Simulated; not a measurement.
# Cl on Cu(111): change of the work function

How does Cl on the fcc site change the work function of Cu(111) as the layer fills?

Program: an electronic-structure code. Level of theory: plane-wave DFT, PBE, built-in PAW. Results are calculated unless marked as measured.

## 1. Starting point

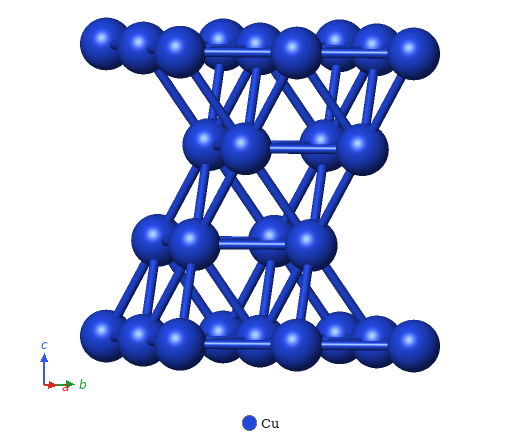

The starting structure, seen from the side, with the c axis up (copper blue). 2×2×1 cells are drawn. Some periodic images of atoms are drawn too.

The cell holds 4 atoms: 4 Cu. Its edges and angles: a = 2.553 Å, b = 2.553 Å, c = 24.253 Å, α = 90.0°, β = 90.0°, γ = 60.0°. Vacuum lies along c.

## 2. The clean slab

The bare slab comes first, as the zero from which every change is counted. The two lowest layers are held at bulk places and the upper ones relax. The dipole correction removes the false field that a one-sided slab makes across the periodic vacuum, so each face gets a flat vacuum level of its own.

Input file input.yaml:

```yaml
crystal:
  lattice:
    - [2.5526554801, 0.0, 0.0]
    - [1.27632774, 2.2106644929, 0.0]
    - [0.0, 0.0, 24.2527034153]
  atoms:
    - { symbol: Cu, position: [0.0, 0.0, 0.3710926508] }
    - { symbol: Cu, position: [0.3333333333, 0.3333333333, 0.4570308836] }
    - { symbol: Cu, position: [0.6666666667, 0.6666666667, 0.5429691164] }
    - { symbol: Cu, position: [0.0, 0.0, 0.6289073492] }
kpoints:
  mp_grid: { grid: [12, 12, 1] }
hamiltonian:
  xc: pbe
scf:
  occupations: { method: fermi_dirac, width: 0.1 }
  convergence: { dr2_threshold: 1.0e-08 }
efield:
  axis: 3
  dipole_correction: true
  ramp_position: 0.97
  ramp_width: 0.06
relax:
  f_tol: 0.02
  max_steps: 60
  constraints: [{ sites: [0, 1] }]
output:
  write_potential: true
  write_density: true
  volumetric_format: npy
```

On the command line:

```console
$ dft run input.yaml --threads 4 --pin off --max-ram 6144MiB --backend cpu --events-out ev --progress --plain --runs-dir out
```

Numbers of over 12 decimals in the logs are rounded to 6 here.

What it wrote:

```text
Engine: dft, aarch64-unknown-linux-gnu
Pseudopotentials: kind: paw
Pseudopotential: Cu, paw, valence charge 19, recommended cutoff 420 eV (normal), Cu.paw
Functional definition: PBE
  parameter kappa = 0.804
  parameter beta = 0.066725
  exchange = pbe_x(kappa = kappa, mu = beta*pi^2/3)
  correlation = pbe_c(beta = beta)
Crystal: 4 atoms, lattice volume = 136.860 Å³
Basis set: ecut = 420 eV, 2739 PW (Γ), exchange–correlation on 36×36×360 points (8 copies of the dense FFT grid, shifted against one another)
Bands: 46, of which v1, the nominal top of the filled ones, is band 38 counted from 1 (37 counted from 0)
Symmetry: 6 space group operations
k-points: 19 of 144 (time reversal used)
Non-local potential: Cu, projectors of the file, l = 0: 3, l = 1: 2, l = 2: 3, l = 3: 1
PAW form: soft (Blöchl's): semilocal exchange-correlation on the pseudo side does not see the compensation charge
PAW one-centre angular grid: Cu, 590 points (default); XC on 64 Gauss nodes
Initial density: superposition of atomic densities (neutral atoms: chi_scale 0, normalization atom), corrected by the library's trained network
Initial wavefunctions: pseudopotential atomic-orbital guess
Functional: x = pbe(κ = 0.804, μ = 0.219515), c = pbe(β = 0.066725)
SCF iter   1: F=—  HF=-26499.782585 eV  |F-HF|=—  |Δ(HF+E_count)|=         —  Δρ=1.47e-3  dr2=6.66e-3  ethr=1.77e-3  p=0.000 e·Å  D=5.28e-14 V/Å  ΔV_dip=-0.00 eV  dr2_dipole=2.85e-8  V_vac-E_F(+/−)=4.73/4.73 eV  ⟨swp⟩=8.5  Hψ=3842  notcnv=0  defer=14
efield: sawtooth ramp at fractional position 0.9700 (set: `efield.ramp_position`, or a place that a band, a saddle search or an elastic batch's reference lends), width 0.0600; the density the first Hamiltonian is built on has a dipole p = 0.000 e·Å; the dipole correction subtracts the counter field D = 5.28e-14 V/Å, which shifts the + side's vacuum level by -0.00 eV against the − side's; the planar-averaged density in the ramp window peaks in size at 4.1e-5 e/Å³
preconditioner: auto → LDOS  [insulator: Δε(μ)=0.354 eV  Ē_g=8.430 eV  σ=0.100 eV  W_gap=0.62  n_scr=18 (ndim 8)  ℏωp=21.1 eV  f_vac=0.614  D(μ)=1.13/eV (n_scr^D=8)  ε∞_Penn≈7.2  β→1.0]
SCF iter   2: F=—  HF=-26499.789730 eV  |F-HF|=—  |Δ(HF+E_count)|=   7.15e-3  Δρ=2.64e-3  dr2=1.12e-2  ethr=8.77e-6  p=0.000 e·Å  D=7.48e-6 V/Å  ΔV_dip=-0.00 eV  dr2_dipole=6.78e-8  V_vac-E_F(+/−)=4.82/4.82 eV  ⟨swp⟩=2.9  Hψ=2151  notcnv=0  defer=27
SCF iter   3: F=—  HF=-26499.788157 eV  |F-HF|=—  |Δ(HF+E_count)|=   1.57e-3  Δρ=2.15e-3  dr2=3.58e-3  ethr=8.77e-6  p=-0.000 e·Å  D=-6.60e-6 V/Å  ΔV_dip=0.00 eV  dr2_dipole=3.87e-9  V_vac-E_F(+/−)=4.78/4.78 eV  ⟨swp⟩=2.0  Hψ=1532  notcnv=0  defer=27
SCF iter   4: F=—  HF=-26499.787332 eV  |F-HF|=—  |Δ(HF+E_count)|=   8.24e-4  Δρ=2.43e-4  dr2=1.31e-4  ethr=4.72e-6  p=-0.000 e·Å  D=-1.36e-6 V/Å  ΔV_dip=0.00 eV  dr2_dipole=1.44e-9  V_vac-E_F(+/−)=4.77/4.77 eV  ⟨swp⟩=2.0  Hψ=1282  notcnv=0  defer=27
SCF iter   5: F=—  HF=-26499.787315 eV  |F-HF|=—  |Δ(HF+E_count)|=   1.71e-5  Δρ=1.75e-4  dr2=3.18e-5  ethr=1.73e-7  p=-0.000 e·Å  D=-7.63e-8 V/Å  ΔV_dip=0.00 eV  dr2_dipole=4.91e-13  V_vac-E_F(+/−)=4.78/4.78 eV  ⟨swp⟩=2.1  Hψ=1339  notcnv=0  defer=27
SCF iter   6: F=—  HF=-26499.787332 eV  |F-HF|=—  |Δ(HF+E_count)|=   1.71e-5  Δρ=1.60e-4  dr2=2.49e-5  ethr=4.18e-8  p=0.000 e·Å  D=1.03e-7 V/Å  ΔV_dip=-0.00 eV  dr2_dipole=2.58e-12  V_vac-E_F(+/−)=4.78/4.78 eV  ⟨swp⟩=2.3  Hψ=1426  notcnv=0  defer=27
SCF iter   7: F=—  HF=-26499.787333 eV  |F-HF|=—  |Δ(HF+E_count)|=   5.61e-7  Δρ=5.82e-5  dr2=3.29e-6  ethr=3.27e-8  p=0.000 e·Å  D=6.31e-8 V/Å  ΔV_dip=-0.00 eV  dr2_dipole=1.99e-12  V_vac-E_F(+/−)=4.78/4.78 eV  ⟨swp⟩=2.3  Hψ=1131  notcnv=0  defer=27
SCF iter   8: F=—  HF=-26499.787328 eV  |F-HF|=—  |Δ(HF+E_count)|=   4.62e-6  Δρ=1.25e-5  dr2=1.97e-7  ethr=4.33e-9  p=-0.000 e·Å  D=-1.65e-8 V/Å  ΔV_dip=0.00 eV  dr2_dipole=1.97e-13  V_vac-E_F(+/−)=4.78/4.78 eV  ⟨swp⟩=2.1  Hψ=1227  notcnv=0  defer=27
SCF iter   9: F=-26499.787329 eV  HF=-26499.787329 eV  |F-HF|=4.40e-9  |Δ(HF+E_count)|=   1.91e-7  Δρ=2.14e-6  dr2=4.91e-9  ethr=1.32e-11  p=0.000 e·Å  D=1.41e-7 V/Å  ΔV_dip=-0.00 eV  dr2_dipole=3.27e-12  V_vac-E_F(+/−)=4.79/4.79 eV  ⟨swp⟩=8.3  Hψ=6785  notcnv=0
SCF 1 converged in 9 iterations: F = -26499.787329 eV  dr2 = 4.91e-9
  greatest PAW one-centre occupation: 1.000 electrons in one spin orbital (limit 2), on the Cu atom at site 3 (counted from 0), in its partial waves of l = 0
relax step   1: F+E_penalty+E_count = -26499.78732861 eV  Δ(F+E_penalty+E_count) = +0.000e0 eV  max|allowed force component| = 1.263e-2 eV/Å  Δτ_max = 0.0000 Å  (9 SCF iters, accepted)
NSCF: frozen V_eff on 19 k-points
the band table was solved once a step of the walk had ended and its energy, with any forces and stress, was formed, with the checks that follow a solve (4566 applications of the Hamiltonian). They found nothing against the state; the energy, forces and stress were not computed again (output.eigenvalues in the input reference)
WARN: The input density's exchange-correlation potential varies sharply where the density is thin. Do not read a vacuum level from v_tot or v_xc, or from such a field of the output density. On a cell that repeats whose density bears no net charge and no dipole along the vacuum's axis use v_es (v_loc + v_h of the components); under efield.dipole_correction with no amplitude use v_es + v_field, which holds any external [...]
SCF converged after 9 iterations
Free energy (F): -26499.787329 eV
Harris-Foulkes:  -26499.787329 eV  (|F-HF|=4.40e-9)
Internal energy: -26499.748950 eV  (E = F + TS)
E sigma→0 (E₀):  -26499.768139 eV
Entropy (-TS):   -0.038378 eV (-9.595 meV/atom)
Fermi energy:    2.702448 eV
Dipole field:    D = -0.000003 V/Å  (p = -0.000002 e·Å, saw-weighted, corrected)
Work function:   Φ+ = 4.7859 eV   Φ− = 4.7858 eV
Levels:          The Fermi level and band energies are counted from a zero that moves with the ramp; work functions are not
--- Per-component energies (eV) ---
  E_band       = -2495.104472
  E_kinetic    = 1198.592197
  E_local      = -181627.940557  (includes V_loc(G=0)·N_el)
  E_nonlocal   = 1563.718188
  E_hartree    = 89322.477451
  E_xc         = -355.976174
  E_vxc        = -459.154348  (∫ρ·V_xc dr)
  E_paw        = -6655.772125  (= ΣΔE_a)
  E_vpaw       = -1815.295425  (= ΣTr[D̂ρ^β])
  E_aug_tail   = 0.001085  (compensation charges beyond the density's cutoff)
  E_efield     = 0.000000  (sawtooth field / dipole correction)
  E_vefield    = 0.000000  (∫n·V_field dr)
  E_ewald      = 70055.150985
  E_smearing   = -0.038378  (= −TS)
  E_closure    = -0.000000  (closes the sum)
  Σ components = -26499.787329   (vs F -26499.787329, Δ=0.00e0)
--- Forces (eV/Å), atoms counted from 1 ---
  atom   1  Cu     0.00000000     0.00000000     0.01262860
  atom   2  Cu     0.00000000     0.00000000     0.00864278
  atom   3  Cu    -0.00000000     0.00000000    -0.00864300
  atom   4  Cu    -0.00000000    -0.00000000    -0.01263042
  max |Σ_I F_I| component: 2.04e-6 eV/Å
--- Band table (eV; the first three rows and the last of 19) ---
  k-point 0: bands = [... 34 lower, 0.7015, 0.9883, 0.9883, 1.1278, 1.1278, 1.4792, 2.4508, 6.9317, ... 4 higher]
  k-point 1: bands = [... 34 lower, 0.7069, 0.7722, 0.9591, 0.9858, 1.1309, 1.9111, 3.0010, 7.1104, ... 4 higher]
  k-point 2: bands = [... 34 lower, 0.6428, 0.7099, 0.9780, 1.1384, 1.2113, 2.6414, 4.1277, 7.6456, ... 4 higher]
  k-point 18: bands = [... 34 lower, 1.0442, 1.0505, 6.1270, 6.3749, 6.3749, 7.1516, 7.1516, 7.9011, ... 4 higher]
--- Relaxed structure (1 steps of the walk, 1 accepted, 0 SCFs on fresh bases) ---
  F+E_penalty+E_count = -26499.78732861 eV   max|allowed force component| = 1.263e-2 eV/Å
  atoms:
    - { symbol: Cu, position: [0.0, 0.0, 0.3710926508] }
    - { symbol: Cu, position: [0.333333, 0.333333, 0.4570308836] }
    - { symbol: Cu, position: [0.666667, 0.666667, 0.5429691164] }
    - { symbol: Cu, position: [0.0, 0.0, 0.6289073492] }
```

It took 4.4 s on 4 threads of Arm Neoverse V1, shared host; peak memory 0.46 GiB; 17 s of CPU time.

No atom moved by 0.005 Å in the relaxation.

This step gave:

```yaml
energy_at_zero_smearing: -26499.7681 eV
work_function_upper_face: 4.786 eV
dipole_along_the_normal: -2.12e-6 e·Å
```

Running mean over 2.084 Å of the planar mean; the ramp of the sawtooth is left out. Electron's electrostatic potential energy less the Fermi level against z:

```csv
z (Å),electron's electrostatic potential energy less the Fermi level (eV)
3,4.79
4,4.79
5,4.78
6,4.73
7,4.11
8,-2.75
9,-8.54
10,-8.78
11,-8.83
12,-8.81
13,-8.82
14,-8.79
15,-8.69
16,-5.25
17,3.41
18,4.68
19,4.78
20,4.79
21,4.79
```

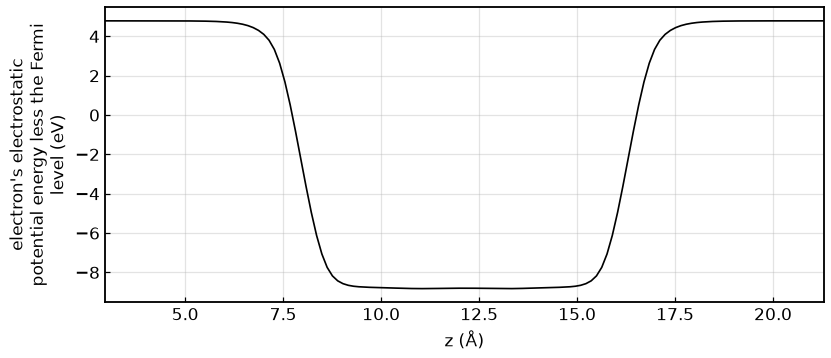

Electron's electrostatic potential energy less the Fermi level, plotted against z.

The work function of the upper face is 4.79 eV.

(Part 1 of 3 ends here.)

[Logs are printed without paths, hosts, clocks, repeated set-up lines and the standing remarks that a program may print on its own settings, such as how far it seeks lower states.]

[Hosts, paths, dates, database ids (printed as entryN), source tags and the programs' standing remarks are cut or masked in the printed files.]

[Maps of the electrostatic potential energy from the program leave out the sawtooth potential of an applied field or a dipole correction, so their vacuum need not be flat; planar profiles and work functions include it.]
